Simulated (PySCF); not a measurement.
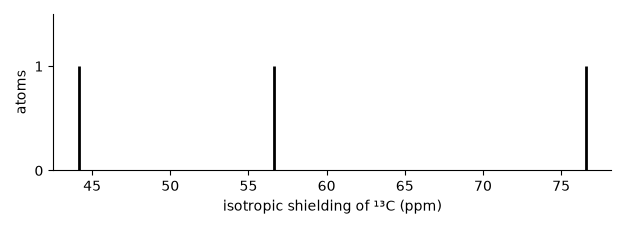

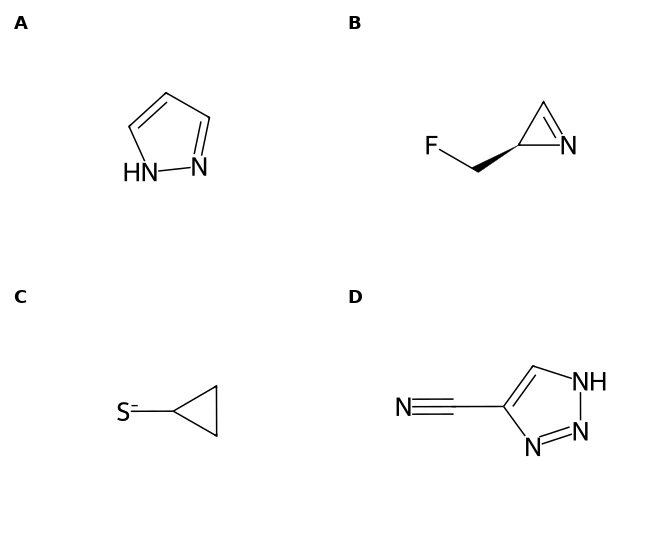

The sticks are computed shieldings of one of the molecules, for one fixed geometry (GFN2-xTB) with near-equal lines merged to their mean. Low shielding means a high chemical shift. Method: GIAO PBE0/pcSseg-1 NMR shielding, non-relativistic, gas phase (PySCF 2.14.0).

### Which molecule gives this pattern?

A, `c1cn[nH]c1`. Its 3 C atoms give lines at 44.1, 56.6, 76.6 ppm.

Time and hardware: 4 timed runs behind this (PBE0/pcSseg-1 NMR shielding; inputs of 9 atoms) took 4.6 to 10 s of wall time each, on one thread (processor not recorded).
